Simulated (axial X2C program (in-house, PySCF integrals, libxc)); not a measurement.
## Relativistic diatomic calculation for AtO

AtO, single determinant with Ω = 3/2. Computed at this level: PBE0, two-component X2C with atomic mean-field Coulomb and Gaunt terms, At dyall-cv3z, O dyall-av3z (cores contracted) (axial X2C program (in-house, PySCF integrals, libxc)).

### The program's output
```
two-component X2C + atomic mean field  PBE0
basis functions 202  fitting functions 1102  grid points 5078
iter        total energy     max residual
   1     -22959.864415234     1.27e-05
   2     -22959.864415233     2.56e-05
   3     -22959.864415238     3.39e-06
   4     -22959.864415239     3.10e-06
converged
one-electron -31670.63259767  Coulomb 8981.32168405  exact exchange -105.73187028  xc functional -323.86003627  nuclear repulsion 182.01340588  atomic mean-field constant -22.97500095
```

### The points of the curve

| R (Å) | E (hartree) | dipole (D; origin at the first atom, positive when the second is positive) | highest filled (eV) | lowest empty (eV) |
| --- | --- | --- | --- | --- |
| 1.720 | −22959.823967 | −3.21 | −6.33 | −3.51 |
| 1.799 | −22959.848441 | −3.44 | −6.51 | −3.65 |
| 1.858 | −22959.858461 | −3.57 | −6.65 | −3.74 |
| 1.918 | −22959.863333 | −3.66 | −6.77 | −3.82 |
| 1.977 | −22959.864415 | −3.70 | −6.89 | −3.89 |
| 2.046 | −22959.862284 | −3.72 | −7.01 | −3.96 |
| 2.115 | −22959.857721 | −3.68 | −7.11 | −3.99 |
| 2.204 | −22959.849829 | −3.59 | −7.19 | −4.00 |
| 2.313 | −22959.839017 | −3.45 | −7.25 | −3.96 |
| 2.471 | −22959.823981 | −3.18 | −7.29 | −4.35 |

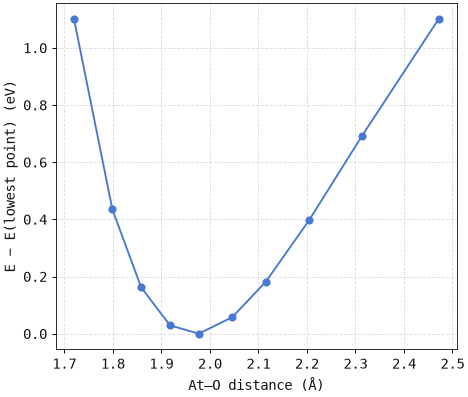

**Figure 1.** Energy at 10 bond lengths, for one set of occupations held fixed; the line joins the points. A polynomial of degree 6 through 9 points gives rₑ = 1.968 Å, ωₑ = 636.8 cm⁻¹, ωₑxₑ = 4.4 cm⁻¹ and Bₑ = 0.2930 cm⁻¹. The minimum lies 2.03 eV below At + O, each computed as one determinant at the same level.

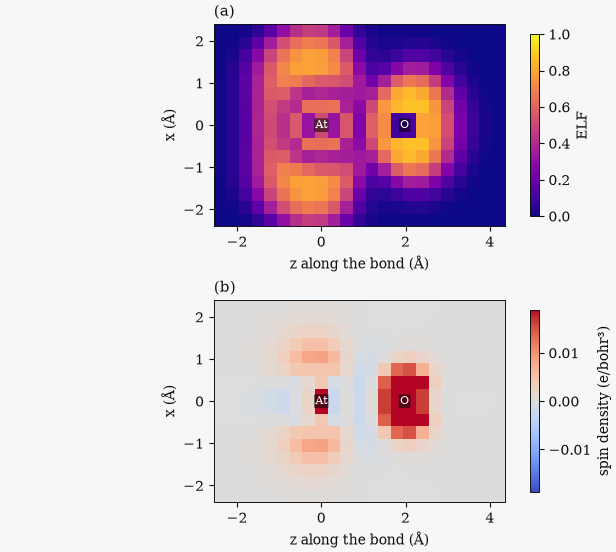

**Figure 2.** (a) electron localisation function; (b) spin density, in a plane that holds the axis, at 1.98 Å, on points 0.3 Å apart (one half computed, the other mirrored); the structure near the nuclei is finer than these points.

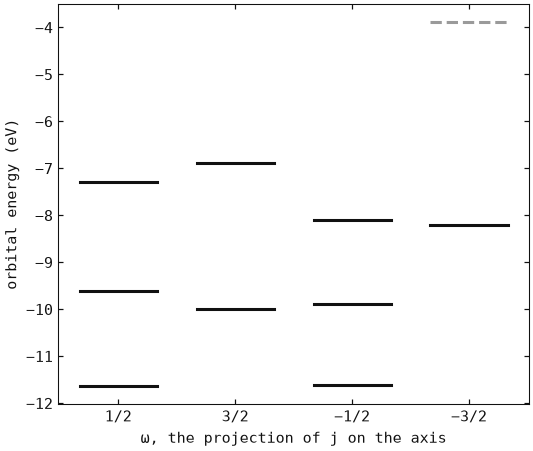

**Figure 3.** Orbital energies near the frontier at 1.98 Å, filled (solid) and empty (dashed). The highest filled spinor (3/2; 71 % At p, 22 % O p) lies at −6.89 eV, the lowest empty one (−3/2; 49 % O p, 43 % At p) at −3.89 eV.

### Input file
```
{"zs": [85, 8], "q": 0, "bas": ["dyall-cv3z", "dyall-av3z"], "levels": ["PBE0", "HF", "BHandHLYP"], "cc": true, "r0": 2.1, "thr": -1.0, "nmax": 90, "npts": 10, "nst": 2, "ntry": 6}
```

The line is the task of a batch: nuclear charges, charge, bases, the levels to run, a first guess of the distance and further settings. This report covers PBE0 with spin-orbit coupling. The log is that of the reference distance 1.977 Å, started from orbitals converged before.

The run was one of a batch that the task file lists, launched with:
```bash
python <driver script> task.json out
```

### Results in brief

- outcome: converged
- bond length rₑ: 1.968 Å
- ωₑ: 636.8 cm⁻¹
- energy at the minimum: −22959.86445 hartree
- depth below the fragments: 2.03 eV
- hardware: 1 thread of Arm Neoverse V1, 24 GiB of memory available, shared host
- wall time: 11 s
